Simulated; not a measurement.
# Zn₄SeS₃: an alloy's bands

An alloy of ZnS and ZnSe with 25 % of ZnSe (Zn₄SeS₃, 16 atoms in one periodic arrangement; its atoms are relaxed, its cell lies between those of the end members). It has the zinc-blende structure. The map gives the weight that the alloy's states hold at each wave vector k of the two-atom cell. For this picture levels are drawn 200 meV wide (full width at half height); bright means much weight. Taken from an LDA calculation by the program (a plane-wave cutoff of 420 eV and 4 × 4 × 4 k-points). Zero is the highest filled state on the path.

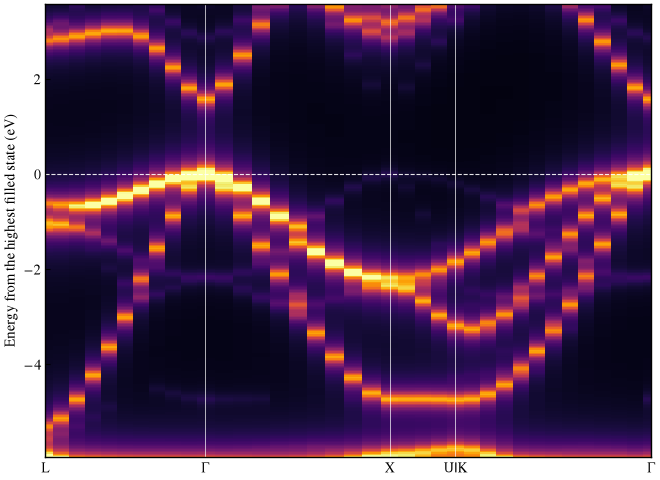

Listed are the band edges at the labelled points, among levels that hold over a fifth of a state. Levels within 0.08 eV are counted together, so the share can exceed one. Of the labelled points, Γ has the lowest empty level, at 1.57 eV.

| point | highest filled level (eV) | small-cell states held | lowest empty level (eV) | small-cell states held  |
| --- | --- | --- | --- | --- |
| L | −0.62 | 0.75 | 2.81 | 0.75 |
| Γ | 0.00 | 2.88 | 1.57 | 0.96 |
| X | −2.17 | 0.97 | 2.87 | 0.32 |
| U | −1.85 | 0.95 | 3.79 | 0.89 |
| K | −1.85 | 0.95 | 3.79 | 0.89 |

One arrangement and one direction of each kind are shown; averaging over many would merge split levels into broadened bands. The functional's gaps are too small as a rule. At this cell the functional itself gives a pressure of −4 GPa. Spin–orbit coupling is left out.

Cost of the run (SCF, states at listed k-points and DOS, LDA, Zn4SeS3, 16 atoms, k-mesh 4×4×4, cutoff 420 eV): 47 s of wall time on 4 threads of Arm Neoverse V2, shared host.
